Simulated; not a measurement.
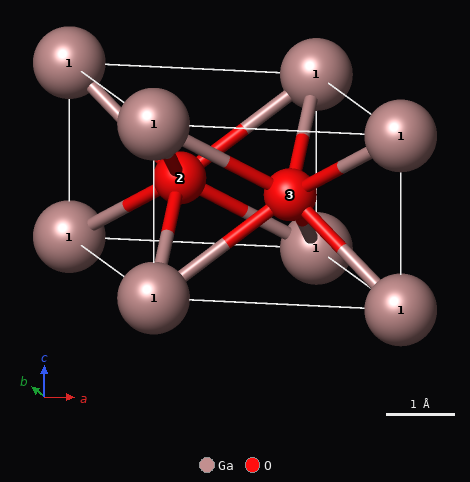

Fig. 1: The structure as given in the input (ball-and-stick view of the cell of the calculation, seen slightly off an axis; atoms are numbered from 1 in the order of the input).

## Run report: GaO2, single-point calculation

GaO2 (P-3m1, 3 atoms in the cell), computed with DFT PBE, scalar-relativistic, plane waves, PAW, spin-polarised.

The structure was made by swapping elements on the sites of another compound; it need not be a known phase. It belongs to a series of runs on one base structure; here: YCd2 type (P-3m1, No. 164). Figures and captions count atoms from 1; the log counts them from 0 in places.

## The input
```yaml
crystal:
  lattice:
    - [3.7108352186, 0.0, 0.0]
    - [-1.8554176093, 3.2136775686, 0.0]
    - [0.0, 0.0, 2.6611285366]
  atoms:
    - { symbol: Ga, position: [0.0, 0.0, 0.0] }
    - { symbol: O, position: [0.3333333333, 0.6666666667, 0.4783], spin: 1.0 }
    - { symbol: O, position: [0.6666666667, 0.3333333333, 0.5217], spin: 1.0 }
basis:
  ecutwfc: 420
kpoints:
  mp_grid: { grid: [6, 6, 6] }
hamiltonian:
  xc: pbe
scf:
  occupations: { method: gaussian, width: 0.1 }
  lower_state_search: "off"
output:
  forces: true
  stress: true
  eigenvalues: true
  populations: true
magnetization:
  spin_polarized: true
```

Machine: 1 thread of Arm Neoverse V1, 24 GiB of memory available, shared host.

Command:
```bash
dft run input.yaml --threads 1 --pin off --max-ram 2560MiB --backend cpu --events-out ev --progress --plain --runs-dir out
```

## Log
```
Engine: dft, aarch64-unknown-linux-gnu
Pseudopotentials: kind: paw
Pseudopotential: Ga, paw, valence charge 13, recommended cutoff 420 eV (normal), Ga.paw
Pseudopotential: O, paw, valence charge 6, recommended cutoff 420 eV (normal), O.paw
Functional definition: PBE
  parameter kappa = 0.804
  parameter beta = 0.06672455060314922
  exchange = pbe_x(kappa = kappa, mu = beta*pi^2/3)
  correlation = pbe_c(beta = beta)
Crystal: 3 atoms, lattice volume = 31.735 Å³
Basis set: ecut = 420 eV, 621 PW (Γ), exchange–correlation on 50×50×36 points (8 copies of the dense FFT grid, shifted against one another)
Bands: 18, of which v1, the nominal top of the filled ones, is band 13 counted from 1 (12 counted from 0)
Symmetry: 12 space group operations
Space group: P-3m1 (ITA 164), of the structure as read, at distance tolerance 3.2e-5 Å
Magnetic group: BNS 164.85 (UNI 1315), of the structure as read, at distance tolerance 3.2e-5 Å
k-points: 34 of 216
Non-local potential: Ga, projectors of the file, l = 0: 2, l = 1: 2, l = 2: 3, l = 3: 1
Non-local potential: O, projectors of the file, l = 0: 2, l = 1: 2, l = 2: 1
PAW form: soft (Blöchl's): semilocal exchange-correlation on the pseudo side does not see the compensation charge
PAW one-centre angular grid: Ga, 590 points (default); XC on 64 Gauss nodes
PAW one-centre angular grid: O, 110 points (default); XC on 64 Gauss nodes
Initial density: superposition of atomic densities (chi_scale 0.1, normalization cell, long waves kept (reshape's long-wave potential 0.01 eV rms))
Starting moments: Σ|m| = 2 μB on 2 of 3 sites
Initial wavefunctions: pseudopotential atomic-orbital guess
Functional: x = pbe(κ = 0.804, μ = 0.2195149727645171), c = pbe(β = 0.06672455060314922)
SCF iter   1: F=—  HF=-4912.253364 eV  |F-HF|=—  |Δ(HF+E_count)|=         —  Δρ=6.59e-2 (↑6.59e-2 ↓4.96e-2)  dr2=2.35e0  dr2_m=1.77e-1  M=1.164 μB ∫|m|=1.236 μB  β_m=0.30  ethr=3.10e-3  ⟨swp⟩=5.1  Hψ=5296  notcnv=0
preconditioner: auto → none  [metal: Δε(μ)=0.011 eV  Ē_g=18.300 eV  σ=0.100 eV  W_gap=0.06  n_scr=8 (ndim 8)  ℏωp=33.0 eV  f_vac=0.000  D(μ)=1.77/eV (n_scr^D=20)  sad-step TF]
SCF iter   2: F=—  HF=-4911.804934 eV  |F-HF|=—  |Δ(HF+E_count)|=   4.48e-1  Δρ=3.84e-2 (↑3.84e-2 ↓3.45e-2)  dr2=6.85e-1  dr2_m=9.29e-2  M=1.117 μB ∫|m|=1.242 μB  β_m=0.30  ethr=3.10e-3  ⟨swp⟩=3.0  Hψ=2676  notcnv=0  defer=44
SCF iter   3: F=—  HF=-4911.583645 eV  |F-HF|=—  |Δ(HF+E_count)|=   2.21e-1  Δρ=1.80e-2 (↑1.68e-2 ↓1.80e-2)  dr2=8.75e-2  dr2_m=4.95e-2  M=1.107 μB ∫|m|=1.231 μB  β_m=0.30  ethr=2.74e-3  ⟨swp⟩=2.9  Hψ=1951  notcnv=0  defer=44
SCF iter   4: F=—  HF=-4911.534515 eV  |F-HF|=—  |Δ(HF+E_count)|=   4.91e-2  Δρ=1.15e-2 (↑1.15e-2 ↓1.04e-2)  dr2=5.22e-3  dr2_m=3.41e-2  M=1.062 μB ∫|m|=1.191 μB  β_m=0.30  ethr=3.50e-4  ⟨swp⟩=2.0  Hψ=2264  notcnv=0  defer=45
SCF iter   5: F=—  HF=-4911.545188 eV  |F-HF|=—  |Δ(HF+E_count)|=   1.07e-2  Δρ=1.10e-2 (↑9.55e-3 ↓1.10e-2)  dr2=9.55e-4  dr2_m=3.03e-2  M=1.002 μB ∫|m|=1.133 μB  β_m=0.30  ethr=2.09e-5  ⟨swp⟩=2.1  Hψ=1859  notcnv=0  defer=47
SCF iter   6: F=—  HF=-4911.555584 eV  |F-HF|=—  |Δ(HF+E_count)|=   1.04e-2  Δρ=1.05e-2 (↑1.02e-2 ↓1.05e-2)  dr2=8.10e-4  dr2_m=3.05e-2  M=0.929 μB ∫|m|=1.068 μB  β_m=0.30  ethr=3.82e-6  ⟨swp⟩=2.0  Hψ=2055  notcnv=0  defer=47
SCF iter   7: F=—  HF=-4911.563840 eV  |F-HF|=—  |Δ(HF+E_count)|=   8.26e-3  Δρ=1.05e-2 (↑9.71e-3 ↓1.05e-2)  dr2=4.21e-4  dr2_m=2.96e-2  M=0.863 μB ∫|m|=1.005 μB  β_m=0.30  ethr=3.24e-6  ⟨swp⟩=2.3  Hψ=2107  notcnv=0  defer=47
SCF iter   8: F=—  HF=-4911.570562 eV  |F-HF|=—  |Δ(HF+E_count)|=   6.72e-3  Δρ=1.04e-2 (↑1.04e-2 ↓9.83e-3)  dr2=3.26e-4  dr2_m=2.98e-2  M=0.795 μB ∫|m|=0.941 μB  β_m=0.30  ethr=1.68e-6  ⟨swp⟩=2.0  Hψ=2070  notcnv=0  defer=47
SCF iter   9: F=—  HF=-4911.577204 eV  |F-HF|=—  |Δ(HF+E_count)|=   6.64e-3  Δρ=1.00e-2 (↑1.00e-2 ↓1.00e-2)  dr2=8.90e-6  dr2_m=2.93e-2  M=0.733 μB ∫|m|=0.878 μB  β_m=0.30  ethr=1.31e-6  ⟨swp⟩=2.0  Hψ=2060  notcnv=0  defer=47
SCF iter  10: F=—  HF=-4911.583697 eV  |F-HF|=—  |Δ(HF+E_count)|=   6.49e-3  Δρ=1.01e-2 (↑1.01e-2 ↓9.98e-3)  dr2=2.00e-4  dr2_m=2.93e-2  M=0.671 μB ∫|m|=0.816 μB  β_m=0.30  ethr=3.56e-8  ⟨swp⟩=2.5  Hψ=2218  notcnv=0  defer=46
SCF iter  11: F=—  HF=-4911.589727 eV  |F-HF|=—  |Δ(HF+E_count)|=   6.03e-3  Δρ=9.50e-3 (↑9.50e-3 ↓9.30e-3)  dr2=1.58e-4  dr2_m=2.56e-2  M=0.625 μB ∫|m|=0.766 μB  β_m=0.30  ethr=3.56e-8  ⟨swp⟩=2.7  Hψ=2207  notcnv=0  defer=46
SCF iter  12: F=—  HF=-4911.594905 eV  |F-HF|=—  |Δ(HF+E_count)|=   5.18e-3  Δρ=8.67e-3 (↑8.67e-3 ↓8.49e-3)  dr2=2.09e-4  dr2_m=2.12e-2  M=0.588 μB ∫|m|=0.724 μB  β_m=0.30  ethr=3.56e-8  ⟨swp⟩=2.5  Hψ=2178  notcnv=0  defer=45
SCF iter  13: F=—  HF=-4911.599119 eV  |F-HF|=—  |Δ(HF+E_count)|=   4.21e-3  Δρ=7.91e-3 (↑7.91e-3 ↓7.66e-3)  dr2=2.17e-4  dr2_m=1.74e-2  M=0.557 μB ∫|m|=0.686 μB  β_m=0.30  ethr=3.56e-8  ⟨swp⟩=2.6  Hψ=2213  notcnv=0  defer=45
SCF iter  14: F=—  HF=-4911.602560 eV  |F-HF|=—  |Δ(HF+E_count)|=   3.44e-3  Δρ=7.25e-3 (↑7.25e-3 ↓7.00e-3)  dr2=1.98e-4  dr2_m=1.46e-2  M=0.527 μB ∫|m|=0.650 μB  β_m=0.30  ethr=3.56e-8  ⟨swp⟩=2.4  Hψ=2121  notcnv=0  defer=45
SCF iter  15: F=—  HF=-4911.605396 eV  |F-HF|=—  |Δ(HF+E_count)|=   2.84e-3  Δρ=6.52e-3 (↑6.33e-3 ↓6.52e-3)  dr2=2.19e-5  dr2_m=1.20e-2  M=0.501 μB ∫|m|=0.618 μB  β_m=0.30  ethr=3.56e-8  ⟨swp⟩=2.6  Hψ=2199  notcnv=0  defer=45
Mixer restart at iter 15: flushing history
spin-set hold released at iteration 15 (site moments contracting): the magnetisation degrees of freedom join the quasi-Newton model from the next iteration; the mixer history was flushed
SCF iter  16: F=—  HF=-4911.607868 eV  |F-HF|=—  |Δ(HF+E_count)|=   2.47e-3  Δρ=6.15e-3 (↑6.15e-3 ↓6.00e-3)  dr2=1.11e-5  dr2_m=1.07e-2  M=0.473 μB ∫|m|=0.584 μB  β_m=0.15  ethr=3.56e-8  ⟨swp⟩=2.1  Hψ=2078  notcnv=0  defer=45
SCF iter  17: F=—  HF=-4911.615209 eV  |F-HF|=—  |Δ(HF+E_count)|=   7.34e-3  Δρ=5.53e-3 (↑3.99e-3 ↓5.53e-3)  dr2=9.77e-4  dr2_m=6.56e-3  M=0.382 μB ∫|m|=0.474 μB  β_m=0.12  ethr=3.56e-8  ⟨swp⟩=3.0  Hψ=2633  notcnv=0  defer=45
SCF iter  18: F=—  HF=-4911.621047 eV  |F-HF|=—  |Δ(HF+E_count)|=   5.84e-3  Δρ=3.40e-3 (↑3.18e-3 ↓3.40e-3)  dr2=2.73e-5  dr2_m=3.14e-3  M=0.282 μB ∫|m|=0.349 μB  β_m=0.29  ethr=3.56e-8  ⟨swp⟩=3.0  Hψ=2879  notcnv=0  defer=45
SCF iter  19: F=—  HF=-4911.626760 eV  |F-HF|=—  |Δ(HF+E_count)|=   5.71e-3  Δρ=3.14e-3 (↑2.07e-3 ↓3.14e-3)  dr2=1.36e-4  dr2_m=1.95e-3  M=0.072 μB ∫|m|=0.092 μB  β_m=0.36  ethr=3.56e-8  ⟨swp⟩=3.1  Hψ=3127  notcnv=0  defer=45
SCF iter  20: F=—  HF=-4911.626603 eV  |F-HF|=—  |Δ(HF+E_count)|=   1.57e-4  Δρ=3.39e-3 (↑2.24e-3 ↓3.39e-3)  dr2=1.77e-4  dr2_m=2.28e-3  M=0.067 μB ∫|m|=0.086 μB  β_m=0.47  ethr=3.56e-8  ⟨swp⟩=2.0  Hψ=2329  notcnv=0  defer=48
SCF iter  21: F=—  HF=-4911.628218 eV  |F-HF|=—  |Δ(HF+E_count)|=   1.61e-3  Δρ=1.66e-3 (↑1.28e-3 ↓1.66e-3)  dr2=4.07e-5  dr2_m=6.21e-4  M=0.025 μB ∫|m|=0.038 μB  β_m=0.73  ethr=3.56e-8  ⟨swp⟩=3.0  Hψ=2400  notcnv=0  defer=48
SCF iter  22: F=—  HF=-4911.628725 eV  |F-HF|=—  |Δ(HF+E_count)|=   5.08e-4  Δρ=5.27e-4 (↑5.19e-4 ↓5.27e-4)  dr2=1.61e-5  dr2_m=7.26e-5  M=0.007 μB ∫|m|=0.014 μB  β_m=0.71  ethr=3.56e-8  ⟨swp⟩=3.0  Hψ=2446  notcnv=0  defer=47
SCF iter  23: F=—  HF=-4911.628827 eV  |F-HF|=—  |Δ(HF+E_count)|=   1.02e-4  Δρ=2.71e-4 (↑1.53e-4 ↓2.71e-4)  dr2=4.63e-6  dr2_m=1.13e-5  M=-0.002 μB ∫|m|=0.003 μB  β_m=0.64  ethr=3.56e-8  ⟨swp⟩=2.0  Hψ=2101  notcnv=0  defer=48
SCF iter  24: F=—  HF=-4911.628834 eV  |F-HF|=—  |Δ(HF+E_count)|=   7.02e-6  Δρ=4.84e-5 (↑4.84e-5 ↓3.69e-5)  dr2=7.15e-8  dr2_m=5.10e-7  M=-0.002 μB ∫|m|=0.002 μB  β_m=0.77  ethr=1.85e-8  ⟨swp⟩=2.0  Hψ=2030  notcnv=0  defer=48
iter 25 did not close the SCF: its close was put off for a magnetic moment that had not settled (scf_convergence_deferred on its scf_iter line)
SCF iter  25: F=-4911.628834 eV  HF=-4911.628834 eV  |F-HF|=2.09e-9  |Δ(HF+E_count)|=   5.34e-7  Δρ=2.27e-5 (↑2.27e-5 ↓1.03e-5)  dr2=5.83e-8  dr2_m=7.59e-8  M=0.001 μB ∫|m|=0.002 μB  β_m=0.85  ethr=2.86e-10  ⟨swp⟩=7.6  Hψ=6106  notcnv=0
iter 26 did not close the SCF: its close was put off for a magnetic moment that had not settled (scf_convergence_deferred on its scf_iter line)
SCF iter  26: F=-4911.628834 eV  HF=-4911.628834 eV  |F-HF|=4.18e-8  |Δ(HF+E_count)|=   1.45e-7  Δρ=1.41e-5 (↑3.68e-6 ↓1.41e-5)  dr2=5.58e-8  dr2_m=1.99e-8  M=0.001 μB ∫|m|=0.001 μB  β_m=0.67  ethr=2.33e-10  ⟨swp⟩=1.8  Hψ=3818  notcnv=0
iter 27 did not close the SCF: its close was put off for a magnetic moment that had not settled (scf_convergence_deferred on its scf_iter line)
SCF iter  27: F=-4911.628834 eV  HF=-4911.628834 eV  |F-HF|=5.96e-10  |Δ(HF+E_count)|=   2.64e-8  Δρ=3.34e-6 (↑1.63e-6 ↓3.34e-6)  dr2=1.83e-9  dr2_m=1.50e-9  M=0.000 μB ∫|m|=0.000 μB  β_m=0.80  ethr=2.23e-10  ⟨swp⟩=1.5  Hψ=3747  notcnv=0
iter 28 did not close the SCF: its close was put off for a magnetic moment that had not settled (scf_convergence_deferred on its scf_iter line)
SCF iter  28: F=-4911.628834 eV  HF=-4911.628834 eV  |F-HF|=4.00e-11  |Δ(HF+E_count)|=   3.14e-9  Δρ=5.03e-7 (↑2.14e-7 ↓5.03e-7)  dr2=7.98e-11  dr2_m=2.62e-11  M=0.000 μB ∫|m|=0.000 μB  β_m=0.85  ethr=7.32e-12  ⟨swp⟩=1.1  Hψ=3589  notcnv=0
SCF iter  29: F=-4911.628834 eV  HF=-4911.628834 eV  |F-HF|=2.73e-12  |Δ(HF+E_count)|=  5.64e-11  Δρ=5.23e-8 (↑5.23e-8 ↓4.23e-8)  dr2=1.46e-13  dr2_m=5.97e-13  M=0.000 μB ∫|m|=0.000 μB  ethr=1.00e-12  ⟨swp⟩=1.0  Hψ=3235  notcnv=0
WARN: the starting moments were not kept: the SCF closed with an absolute magnetisation of 2.5e-6 μB, where they sum to 2 μB in size (2 sites). That is at most 0.1 of that sum. Measured as dr2_m measures the in/out step, that magnetisation stands 3.6e-12 eV from none, at or under the dr2_threshold of 1.0e-7 eV: it is no larger than a step whose dr2_m would equal this threshold. The system may hold no moment; this SCF shows only that its start led to no more than that. To try another start: raise the starting moments (crystal.atoms[].spin, magnetization.per_species, magnetization.initial_magnetization, or on a non-collinear deck that types none of these the spinor_matrix: blocks that start its atoms; where the total moment is fixed, keep their sum and leave initial_magnetization as it is; typed ones take the place of any that the run laid by itself, positive ones on a crystal's lanthanoids without a Hubbard term where scf.initial_density.shell_occupations: [] is typed) or, if the notice of its spin-set hold's release reads "site moments contracting" or "site moments show no strong build", lengthen the hold (scf.mixing.spin_hold: { on: { confirm: 4 } }). Each may lead to a state that holds a moment. A second SCF, from the converged charge density, with the starting moments and any scf.initial_density.shell_occupations laid on it anew, would have followed, and was not run: the deck does not ask for one (magnetization.retry_lost_moments is false, the default). To let it run, set magnetization.retry_lost_moments: true and run the deck again, where that key's refused combinations let it; where memory then withholds it, that run's warning says so.
SCF 1 converged in 29 iterations: F = -4911.628834 eV  dr2 = 1.46e-13
  greatest PAW one-centre occupation: 0.996 electrons in one spin orbital (limit 2), on the Ga atom at site 0 (counted from 0), in its partial waves of l = 2
```

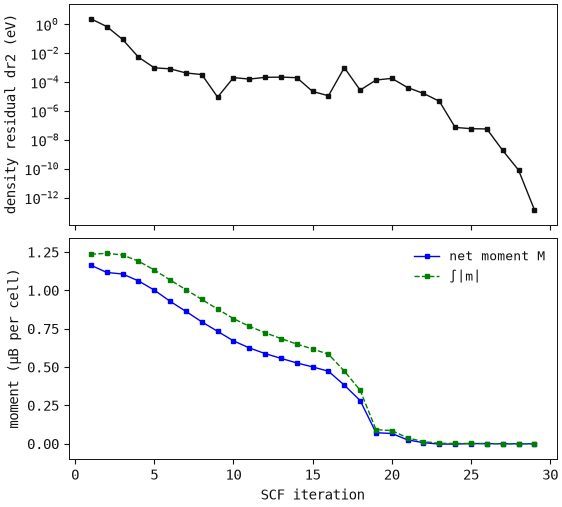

Fig. 2: Convergence of the self-consistent field: density residual dr2 and magnetic moment against the SCF iteration. The residual falls unevenly and jumps up by a factor of two or more 3 times on the way down. The net moment goes from 1.2 to 0.0 μB per cell, and ∫|m| falls to zero.

```
SCF converged after 29 iterations
Magnetization: 0.0000 μB (12.5000 up, 12.5000 down)
Absolute magnetization: 0.0000 μB (∫|ρ↑−ρ↓|, with the PAW one-centre terms)
Spin contamination: 0.0000 ħ² per cell (⟨S²⟩ above its minimum at these occupations)
Per-site moments (μB) at R_I (Å): [(-1.9486318996309739e-7, 1.0279583127515552), (9.93793862544008e-7, 0.8850444857417802), (9.937938625997053e-7, 0.8850444857417802)]
Free energy (F): -4911.628834 eV
Harris-Foulkes:  -4911.628834 eV  (|F-HF|=2.73e-12)
Internal energy: -4911.621188 eV  (E = F + TS)
E sigma→0 (E₀):  -4911.625011 eV
Entropy (-TS):   -0.007646 eV (-2.549 meV/atom)
Fermi energy:    8.517166 eV
--- Per-component energies (eV) ---
  E_band       = -41.392685
  E_kinetic    = 453.994762
  E_local      = -2190.383775  (includes V_loc(G=0)·N_el)
  E_nonlocal   = 525.590933
  E_hartree    = 949.042307
  E_xc         = -211.754763
  E_vxc        = -239.946601  (∫ρ·V_xc dr)
  E_paw        = -2307.356531  (= ΣΔE_a)
  E_vpaw       = -488.736985  (= ΣTr[D̂ρ^β])
  E_aug_tail   = 0.004368  (compensation charges beyond the density's cutoff)
  E_ewald      = -2130.758490
  E_smearing   = -0.007646  (= −TS)
  E_closure    = 0.000000  (closes the sum)
  Σ components = -4911.628834   (vs F -4911.628834, Δ=0.00e0)
--- Forces (eV/Å), atoms counted from 1 ---
  atom   1  Ga     0.00000000    -0.00000000     0.00000000
  atom   2  O      0.00000000    -0.00000000    -0.47557730
  atom   3  O      0.00000000     0.00000000     0.47557730
  max |Σ_I F_I| component: 7.40e-17 eV/Å
--- Stress (GPa, compression-positive) ---
      -16.465391       0.000000       0.000000
        0.000000     -16.465391       0.000000
        0.000000       0.000000      10.301811
  P = ⅓ Tr σ = -7.5430 GPa (-75.430 kbar)
--- Band table (eV; the first three rows and the last of 68) ---
  k-point 0 ↑: bands = ["-11.1663", "-7.0713", "-6.6871", "-6.3569", "-6.3569", "-6.2529", "-6.2529", "4.1011", "4.1011", "4.7403", "6.5157", "6.5157", "6.7564", "8.7290", "16.6244", "16.6244", "19.7281", "23.0410"]
  k-point 1 ↑: bands = ["-10.9393", "-6.9592", "-6.5638", "-6.3422", "-6.3422", "-6.3103", "-6.3103", "3.8339", "4.2319", "4.2319", "6.8219", "6.8219", "7.1279", "8.1820", "16.6485", "16.6485", "17.9719", "24.1915"]
  k-point 2 ↑: bands = ["-10.4311", "-6.7273", "-6.4225", "-6.4225", "-6.3193", "-6.3120", "-6.3120", "2.1753", "4.5122", "4.5122", "7.1454", "7.4931", "7.4931", "8.3887", "14.3972", "16.6542", "16.6542", "22.5943"]
  k-point 33 ↓: bands = ["-8.6892", "-8.6892", "-6.2973", "-6.2973", "-6.2536", "-6.2536", "-6.1680", "2.2915", "4.2393", "4.2393", "6.6332", "6.6332", "7.5708", "9.6094", "11.7214", "16.3760", "16.3760", "25.3934"]
--- Löwdin populations: 3 sites ---
  site symbol       q [e]    m [muB]
     0     Ga     12.2279    -0.0000
     1      O      6.3494     0.0000
     2      O      6.3494     0.0000
  spilling = 0.002930 (of n_electrons = 25.000000)
```

## File populations.tsv
```
# site	symbol	l	j	q_up	q_dn
# orbitals = lowdin
# n_electrons = 25.000000
# spilling = 0.002930
0	Ga	0_4S	-	0.512493	0.512494
0	Ga	1_4P	-	0.604504	0.604504
0	Ga	2_3D	-	4.996972	4.996972
1	O	0_2S	-	0.943588	0.943588
1	O	1_2P	-	2.231116	2.231115
2	O	0_2S	-	0.943588	0.943588
2	O	1_2P	-	2.231116	2.231115
```

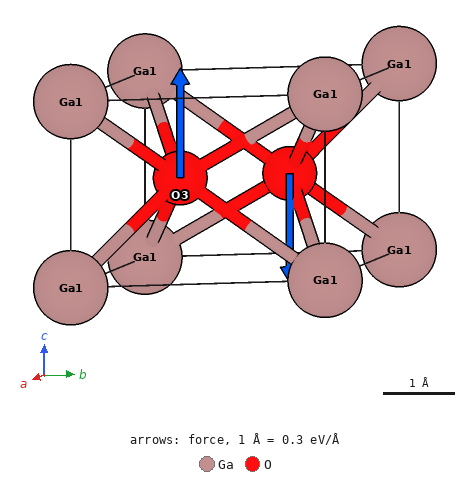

Fig. 3: Forces on the atoms as blue arrows (ball-and-stick view of the cell of the calculation, seen slightly off an axis; atoms are numbered from 1 in the order of the input). The largest act on O2, O3 (0.48 eV/Å). The geometry is not a stationary point of this energy.

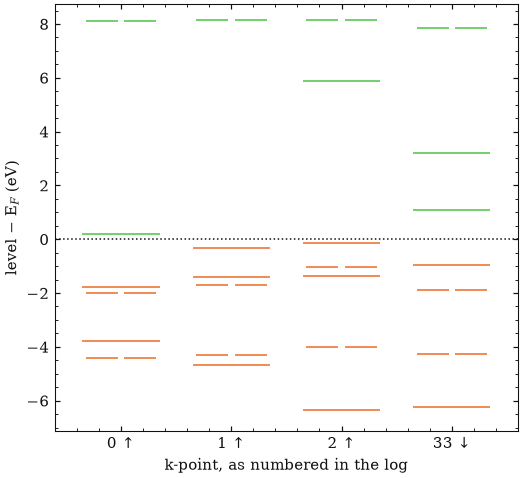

Fig. 4: Kohn–Sham levels near the Fermi level (dotted) at the few k-points that the log prints; levels within 0.02 eV of each other stand side by side. The system is metallic on the full mesh.

## Key numbers

| quantity | value |
| --- | --- |
| outcome | converged |
| space group (tolerance 0.01 Å) | P-3m1 (164) |
| electrons treated | 25 |
| free energy | −4911.6288 eV |
| Fermi energy | 8.517 eV |
| gap on the k-point mesh | none (metallic) |
| net moment of the cell | 0.00 μB |
| integrated absolute moment | 0.00 μB |
| pressure | −7.54 GPa |
| largest force (length of the vector) | 0.476 eV/Å |
| wall time | 8 s |
| peak memory | 0.29 GiB |

The program warns: some starting moments were not kept.
